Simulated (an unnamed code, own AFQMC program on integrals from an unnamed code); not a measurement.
# RuO+ (doublet): AFQMC on the coupled-cluster ladder, def2-TZVP, part 2 of 2

unnamed code, Gaussian basis, and an in-house AFQMC program on its integrals; all values are calculated; def2-TZVP, frozen cores. Earlier steps stand in the parts before.

**12. Phaseless AFQMC, CISD trial on UHF**

It reads the integrals that the CCSD(T) run on this determinant wrote.

On the command line:

```
$ afqmc ham --method phaseless --trial cisd --walkers 3500 --populations 20 --least-time 60 --time-step 0.005 --steps-per-block 50 --equilibration-blocks 40 --max-blocks 4000 --target-error 0.00021 --factor-cut 1e-05 --start spin_pure --seed 2202 --release-times 0.24,0.6,1.2,1.8,2.6 --release-step 0.04 --release-every 3 --taylor-order 6
```

Standard output:

```text
orbitals 66  electrons 7 6  factors 512 of 580
reference energy -168.59902485 Eh
CCSD correlation -0.46342692 Eh in 24 cycles, weight of the determinant in the CISD state 0.8204
energy of the start -169.060186 Eh
 block  time / (1/Eh)  mean weight  energy / Eh
     1     0.250  0.9996  -169.060771
     2     0.500  1.0004  -169.071737
     3     0.750  0.9996  -169.077061
     4     1.000  0.9999  -169.084927
     5     1.250  0.9998  -169.088922
     6     1.500  0.9998  -169.092771
     7     1.750  0.9997  -169.099875
     8     2.000  0.9998  -169.096744
     9     2.250  1.0001  -169.101532
    10     2.500  0.9997  -169.097804
    13     3.250  0.9993  -169.100604
    17     4.250  0.9998  -169.093536
    21     5.250  1.0006  -169.097534
    25     6.250  0.9999  -169.099178
    29     7.250  1.0001  -169.102266
    33     8.250  1.0000  -169.096942
    37     9.250  1.0001  -169.100398
    41    10.250  1.0005  -169.093079
    45    11.250  1.0000  -169.097550
    49    12.250  1.0000  -169.096927
    53    13.250  0.9994  -169.094783
    57    14.250  1.0002  -169.092715
    61    15.250  1.0001  -169.097590
    65    16.250  0.9999  -169.100422
    69    17.250  0.9996  -169.096228
    73    18.250  0.9992  -169.102107
    77    19.250  1.0000  -169.095808
    81    20.250  0.9993  -169.093103
    85    21.250  1.0002  -169.097253
    89    22.250  0.9996  -169.096611
    93    23.250  0.9998  -169.096374
    97    24.250  1.0001  -169.100757
   101    25.250  1.0001  -169.092791
   105    26.250  0.9996  -169.099712
   109    27.250  1.0004  -169.096702
   113    28.250  0.9997  -169.095941
   117    29.250  1.0002  -169.096907
   121    30.250  1.0000  -169.094253
   125    31.250  0.9999  -169.099656
   129    32.250  0.9999  -169.101238
   133    33.250  0.9995  -169.096811
   137    34.250  1.0008  -169.094603
   141    35.250  1.0000  -169.094380
   145    36.250  1.0000  -169.094101
   149    37.250  0.9997  -169.095227
   153    38.250  0.9996  -169.099292
   157    39.250  0.9999  -169.097707
   161    40.250  1.0003  -169.096045
   165    41.250  1.0003  -169.100671
   169    42.250  1.0000  -169.097500
   173    43.250  0.9998  -169.099122
   177    44.250  0.9999  -169.096913
   181    45.250  1.0003  -169.093719
   185    46.250  1.0007  -169.100887
   189    47.250  0.9998  -169.095823
   193    48.250  1.0004  -169.093169
error from the spread of 20 populations
released: time / (1/Eh)  energy / Eh  error  mean overlap
  0.24  -169.098827  0.000353  0.9952
  0.60  -169.100425  0.000539  0.9928
  1.20  -169.102173  0.000613  0.9886
  1.80  -169.102691  0.000880  0.9910
  2.60  -169.114317  0.012606  0.9871
energy -169.096856 +/- 0.000436 Eh
```

Energy -4601.3599 ± 0.0119 eV. Caveats: constraint bias not in the error; error above the target.

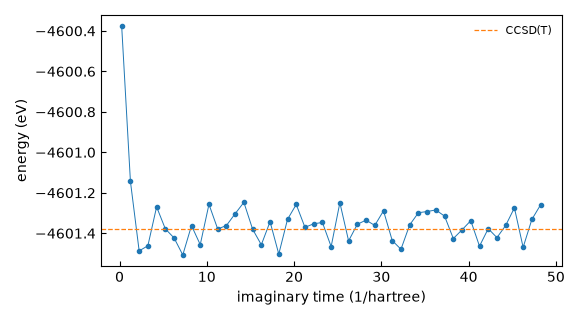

Block energies along the walk.

**13. Phaseless AFQMC, single-determinant trial on UHF**

It reads the integrals that the CCSD(T) run on this determinant wrote.

On the command line:

```
$ afqmc ham --method phaseless --trial hf --walkers 3500 --populations 20 --least-time 40 --time-step 0.005 --steps-per-block 20 --equilibration-blocks 160 --max-blocks 4000 --target-error 0.0010500000000000002 --factor-cut 1e-05 --start spin_pure --seed 3256 --taylor-order 6
```

Standard output:

```text
orbitals 66  electrons 7 6  factors 512 of 580
reference energy -168.59902485 Eh
CCSD correlation -0.46342692 Eh in 24 cycles, weight of the determinant in the CISD state 0.8204
energy of the start -168.599416 Eh
 block  time / (1/Eh)  mean weight  energy / Eh
     1     0.100  1.0028  -168.757898
     2     0.200  1.0039  -168.842555
     3     0.300  1.0034  -168.903287
     4     0.400  1.0031  -168.948609
     5     0.500  1.0028  -168.986663
     6     0.600  1.0031  -169.002226
     7     0.700  1.0024  -169.020895
     8     0.800  1.0014  -169.030254
     9     0.900  1.0011  -169.039656
    10     1.000  0.9997  -169.042236
    19     1.900  0.9996  -169.085079
    28     2.800  1.0003  -169.079643
    37     3.700  0.9994  -169.089943
    46     4.600  0.9998  -169.083669
    55     5.500  1.0000  -169.075250
    64     6.400  1.0004  -169.085654
    73     7.300  1.0001  -169.092844
    82     8.200  0.9991  -169.095040
    91     9.100  0.9996  -169.080245
   100    10.000  1.0005  -169.098817
   109    10.900  1.0002  -169.107215
   118    11.800  0.9993  -169.074041
   127    12.700  0.9998  -169.096546
   136    13.600  1.0001  -169.077843
   145    14.500  0.9999  -169.089388
   154    15.400  0.9993  -169.070389
   163    16.300  1.0004  -169.096984
   172    17.200  0.9998  -169.083839
   181    18.100  1.0009  -169.094500
   190    19.000  0.9995  -169.091628
   199    19.900  1.0008  -169.097676
   208    20.800  1.0000  -169.083542
   217    21.700  0.9993  -169.073915
   226    22.600  1.0000  -169.079838
   235    23.500  1.0003  -169.082971
   244    24.400  0.9994  -169.078635
   253    25.300  1.0003  -169.081855
   262    26.200  1.0004  -169.070334
   271    27.100  1.0001  -169.079429
   280    28.000  0.9992  -169.086864
   289    28.900  0.9993  -169.080490
   298    29.800  1.0007  -169.090731
   307    30.700  1.0001  -169.089512
   316    31.600  1.0004  -169.084702
   325    32.500  1.0004  -169.079864
   334    33.400  1.0005  -169.096848
   343    34.300  1.0000  -169.083570
   352    35.200  1.0006  -169.077479
   361    36.100  0.9994  -169.070109
   370    37.000  0.9997  -169.076785
   379    37.900  0.9996  -169.089750
error from the spread of 20 populations
energy -169.085395 +/- 0.001778 Eh
```

Energy -4601.0480 ± 0.0484 eV. Caveats: constraint bias not in the error; error above the target.

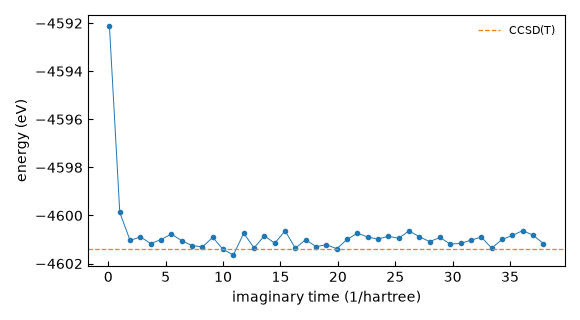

Block energies along the walk.

**14. Free-projection AFQMC, CISD trial on UHF**

It reads the integrals that the CCSD(T) run on this determinant wrote.

On the command line:

```
$ afqmc ham --method free --trial cisd --walkers 3500 --time-step 0.03 --max-blocks 4000 --target-error 0.00042 --factor-cut 1e-05 --seed 4781 --times 0,0.21,0.42,0.81,1.2,1.8,2.4,3 --taylor-order 8
```

Standard output:

```text
orbitals 66  electrons 7 6  factors 512 of 580
reference energy -168.59902485 Eh
CCSD correlation -0.46342692 Eh in 24 cycles, weight of the determinant in the CISD state 0.8204
repeat  energy at the last time / Eh  error
    10  -169.099129  0.000816
    20  -169.099846  0.001117
    30  -169.099516  0.000811
time / (1/Eh)  energy / Eh  error  mean overlap
  0.00  -169.062591  0.000173  1.2189
  0.21  -169.081048  0.000226  1.2185
  0.42  -169.087891  0.000277  1.2192
  0.81  -169.093462  0.000263  1.2235
  1.20  -169.096098  0.000269  1.2326
  1.80  -169.098974  0.000439  1.2460
  2.40  -169.099521  0.000617  1.2615
  3.00  -169.099516  0.000811  1.2831
energy -169.099516 +/- 0.000811 Eh
```

Energy -4601.4323 ± 0.0221 eV. Caveats: remainder of the start not in the error; error above the target.

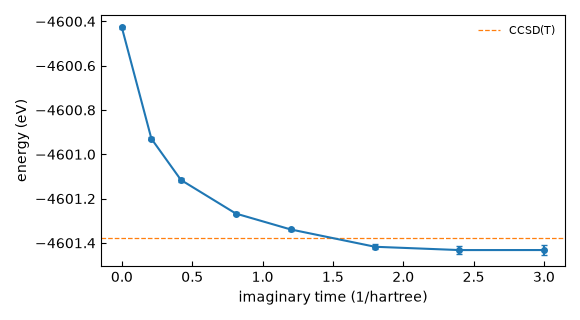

Energy against projection time, with error bars.

**15. AFQMC on the ladder**

On the UHF determinant, counted from CCSDT(Q) (a yardstick, not exact):

| level | energy (eV) | from CCSDT(Q) (meV) | statistical error (meV) |
| --- | --- | --- | --- |
| HF | -4587.8132 | +13727.9 |  |
| MP2 | -4601.8303 | -289.2 |  |
| CCSD | -4600.4237 | +1117.4 |  |
| CCSD(T) | -4601.3797 | +161.4 |  |
| CCSDT(Q) | -4601.5411 | 0.0 |  |
| Phaseless AFQMC, CISD trial, step 0.005, 3500 walkers | -4601.3599 | +181.2 | 11.9 |
| Phaseless AFQMC, single-determinant trial, step 0.005, 3500 walkers | -4601.0480 | +493.1 | 48.4 |
| Free-projection AFQMC, CISD trial, step 0.03, 3500 walkers | -4601.4323 | +108.8 | 22.1 |

The functionals' totals stand on their own zeros and serve differences with other points: PBE -4618.106 eV; r2SCAN -4619.163 eV; PBE0 -4616.430 eV; B3LYP -4619.888 eV; wB97M-V -4616.014 eV; B2PLYP -4612.442 eV.

**16. Summary of results**

The summary covers parts 1 to 2.

```
                                                      quantity              value
                                  CCSD(T) on UHF from CCSDT(Q)         +161.4 meV
              Phaseless AFQMC, CISD trial on UHF from CCSDT(Q)  +181.2 ± 11.9 meV
Phaseless AFQMC, single-determinant trial on UHF from CCSDT(Q)  +493.1 ± 48.4 meV
        Free-projection AFQMC, CISD trial on UHF from CCSDT(Q)  +108.8 ± 22.1 meV
```

On UHF the phaseless walk with the CISD trial lies +181.2 meV from CCSDT(Q), 15 times its error bar. A single-determinant trial moves the result by +311.9 meV. Free projection has no constraint; at the last time it gives +108.8 ± 22.1 meV, and from a start that isn't spin pure other spins can mix in. Error bars are statistical and leave out the constraint, the time step and what remains of the start. Ru carries a core potential, and spin-orbit coupling is left out.
